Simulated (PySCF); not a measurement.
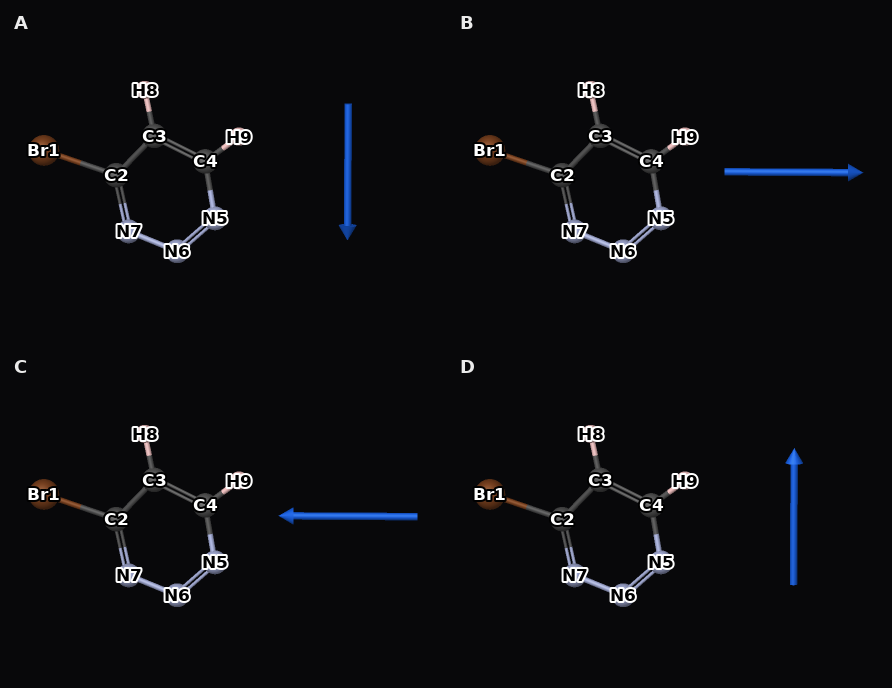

The same molecule four times, each with an arrow. The geometry was computed by an optimisation with GFN2-xTB. No frequency run is at hand to confirm it as a minimum. Method: PBE0/def2-SVPD, gas phase (PySCF 2.14.0).

Question: Which arrow points along the dipole moment, from the negative to the positive end?

Answer: D. The dipole moment is 4.46 D; it points from the side of N6 to the side of H8 (the outermost atoms at the two ends).

The geometry is semi-empirical. Around Br such bond lengths and angles can be off by a tenth of an ångström or more and by several degrees, and values that hang on the shape move with them.

The TDDFT PBE0/def2-SVPD run behind this (9 atoms in its input) took 59 s on one thread (processor not recorded).
